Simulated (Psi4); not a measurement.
# F3Si (SMILES F[Si](F)F): UHF/6-31G(d) (spherical functions, ints tolerance 1e-08, sweep point 4)

What is the vertical ionisation energy of F3Si at UHF/6-31G* (spherical functions, ints tolerance 1e-08, sweep point 4)? 

The results are computed with Psi4 1.11.

### 1 The molecule

F3Si: 4 atoms, total charge 0, spin state doublet. As SMILES, `F[Si](F)F`. The coordinates come from a PBE0-D4/def2-TZVP relaxation.

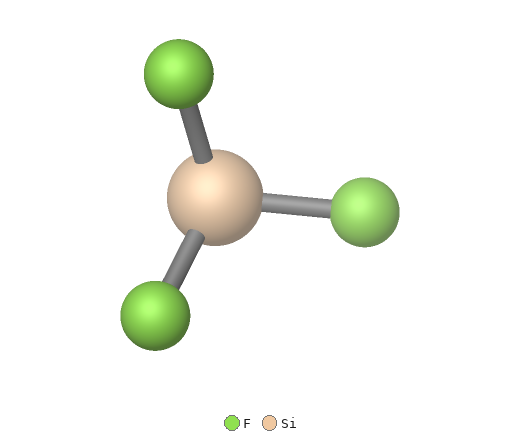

The structure, seen from a chosen angle (fluorine green, silicon light orange).

### 2 A single-point energy at UHF/6-31G(d) (spherical functions, ints tolerance 1e-08, sweep point 4)

File f3si.in:

```
memory 1600 MB

molecule system {
  0 2
  F      1.48315155    -0.95816673     2.17639758
  Si    -0.53432006     0.40262505     0.44272504
  F     -1.87887910    -1.68610813    -1.21762613
  F      0.93004761     2.24164982    -1.40149648
  units au
  symmetry c1
}

set globals {
  basis 6-31G*
  reference uhf
  puream true
  scf_type direct
  ints_tolerance 1e-08
  maxiter 100
}

energy("hf")
print_variables()
```

Started as:

```
$ psi4 f3si.in f3si.out -n 1
```

f3si.out:

```text
Psi4 1.11 release

   => Loading Basis Set <=

    Name: 6-31G*
    Role: ORBITAL
    Keyword: BASIS

         ---------------------------------------------------------
                                   SCF
                              UHF Reference
                        1 Threads,   1525 MiB Core
         ---------------------------------------------------------

  ==> Geometry <==

    Molecular point group: c1
    Full point group: C1

    Geometry (in Bohr), charge = 0, multiplicity = 2:

       Center              X                  Y                   Z               Mass
    ------------   -----------------  -----------------  -----------------  -----------------
         F            1.539610118318    -1.000709836255     2.129617335381    18.998403162730
         SI          -0.477861491682     0.360081943745     0.395944795381    27.976926534650
         F           -1.822420531682    -1.728651236255    -1.264406374619    18.998403162730
         F            0.986506178318     2.199106713745    -1.448276724619    18.998403162730

  Running in c1 symmetry.

  Rotational constants: A =      0.24749  B =      0.24742  C =      0.13570 [cm^-1]
  Rotational constants: A =   7419.59684  B =   7417.31794  C =   4068.29374 [MHz]
  Nuclear repulsion =  176.798451345898798

[... 83 lines left out ...]
   @DF-UHF iter   1:  -587.29046961467634   -9.36132e-01   7.82356e-03 DIIS/ADIIS
[... 2 lines left out ...]
   @DF-UHF iter   4:  -587.37462573791197   -6.17225e-04   8.49222e-05 DIIS
[... 2 lines left out ...]
   @DF-UHF iter   7:  -587.37466409895205   -1.32856e-07   1.50545e-06 DIIS
[... 14 lines left out ...]
   @UHF iter   9:  -587.37507561429811   -5.87375e+02   1.63692e-05 DIIS
[... 2 lines left out ...]
   @UHF iter  12:  -587.37507619469488   -5.98061e-09   3.88399e-07 DIIS
[... 5 lines left out ...]
   @S^2 Expected:                7.500000000E-01
[... 2 lines left out ...]
   @S   Observed:                5.000000000E-01
[... 52 lines left out ...]
    Nuclear Repulsion Energy =            176.7984513458987976
[... 2 lines left out ...]
    Total Energy =                       -587.3750761946948842
[... 22 lines left out ...]
 L = 1.  Multiply by 2.5417464519 to convert [e a0] to [Debye]
 Dipole X            :         -0.0987191           -0.3567990           -0.4555181
 Dipole Y            :          0.0741917            0.2688580            0.3430497
 Dipole Z            :          0.0816550            0.2956353            0.3772902
 Magnitude           :                                                    0.6837600

 ------------------------------------------------------------------------------------

	total time  =          1 seconds =       0.02 minutes

  Variable Map:
  ----------------------------------------------------------------------------
  "CURRENT ENERGY"           =>    -587.375076194695
  "CURRENT REFERENCE ENERGY" =>    -587.375076194695
  "DD SOLVATION ENERGY"      =>       0.000000000000
  "HF KINETIC ENERGY"        =>     587.234599727993
  "HF POTENTIAL ENERGY"      =>   -1174.609675922688
  "HF TOTAL ENERGY"          =>    -587.375076194695
  "HF VIRIAL RATIO"          =>       2.000239216945
  "NUCLEAR REPULSION ENERGY" =>     176.798451345899
  "ONE-ELECTRON ENERGY"      =>   -1171.139946678408
  "PCM POLARIZATION ENERGY"  =>       0.000000000000
  "PE ENERGY"                =>       0.000000000000
  "SCF ITERATION ENERGY"     =>    -587.375076194695
  "SCF ITERATIONS"           =>      12.000000000000
  "SCF TOTAL ENERGY"         =>    -587.375076194695
  "TWO-ELECTRON ENERGY"      =>     406.966419137814

  Array Variable Map:
  ----------------------------------------------------------------------------
  "CURRENT DIPOLE"           =>      -0.455518052273 ... 0.377290223507 1 by 3
  "SCF DIPOLE"               =>      -0.455518052273 ... 0.377290223507 1 by 3
  "SCF TOTAL ENERGIES"       =>    -587.375075614298 ... -587.375076194695 1 by 4

    Psi4 run time: 0:00:01.66
```

Wall time 3.3 s (1 thread of Intel Xeon Platinum 8488C (Sapphire Rapids), shared host); peak memory 0.2 GiB.

### 3 The singlet cation

File input.in:

```
memory 1600 mb

molecule geom {
  1 1
  F      1.48315155    -0.95816673     2.17639758
  Si    -0.53432006     0.40262505     0.44272504
  F     -1.87887910    -1.68610813    -1.21762613
  F      0.93004761     2.24164982    -1.40149648
  units au
  symmetry c1
}

set basis 6-31G*
set reference rhf
set puream true
set scf_type direct
set ints_tolerance 1e-08
set maxiter 60

energy_value, wavefunction = energy('hf', return_wfn=True)
```

Started as:

```
$ psi4 -n 1 input.in input.out
```

input.out (excerpt; [...] marks lines left out):

```text
[...]
  Running in c1 symmetry.
[...]
  Nuclear repulsion =  176.798451345898798
[...]
   @DF-RHF iter   1:  -586.86075205410759   -5.06415e-01   8.56353e-03 DIIS/ADIIS
[...]
   @RHF iter  10:  -586.98333497749013   -4.45419e-08   2.85814e-06 DIIS
[...]
  @RHF Final Energy:  -586.98333498900365
   => Energetics <=
    Nuclear Repulsion Energy =            176.7984513458987976
    One-Electron Energy =               -1158.4804676473522704
    Two-Electron Energy =                 394.6986813124498212
    Total Energy =                       -586.9833349890036516
[...]
 Multipole Moments:
 ------------------------------------------------------------------------------------
     Multipole            Electronic (a.u.)      Nuclear  (a.u.)        Total (a.u.)
 ------------------------------------------------------------------------------------
 L = 1.  Multiply by 2.5417464519 to convert [e a0] to [Debye]
 Dipole X            :         -0.9861349           -0.3567990           -1.3429339
 Dipole Y            :          0.7430270            0.2688580            1.0118850
 Dipole Z            :          0.8170501            0.2956353            1.1126854
 Magnitude           :                                                    2.0162965
[...]
```

It took 2.8 s on 1 thread of Intel Xeon Platinum 8488C (Sapphire Rapids), shared host; peak memory 0.2 GiB.

### 4 Summary of results

At UHF/6-31G* (spherical functions, ints tolerance 1e-08, sweep point 4):

```
                                          quantity          value
                        doublet F3Si: total energy  -587.37508 Eh
                       doublet F3Si: dipole moment         1.74 D
  doublet F3Si: HOMO energy (highest over α and β)      -11.38 eV
   doublet F3Si: LUMO energy (lowest over α and β)        0.75 eV
                                doublet F3Si: ⟨S²⟩          0.752
                      singlet cation: total energy  -586.98333 Eh
                       singlet cation: HOMO energy      -25.20 eV
                       singlet cation: LUMO energy       -9.88 eV
                     singlet cation: HOMO–LUMO gap       15.32 eV
vertical ionisation energy (to the singlet cation)      10.660 eV
```

**Reading.** Removing an electron at fixed nuclei costs 10.66 eV (1029 kJ/mol). −ε(HOMO) before ionisation, 11.38 eV, is 0.72 eV above this ionisation energy.
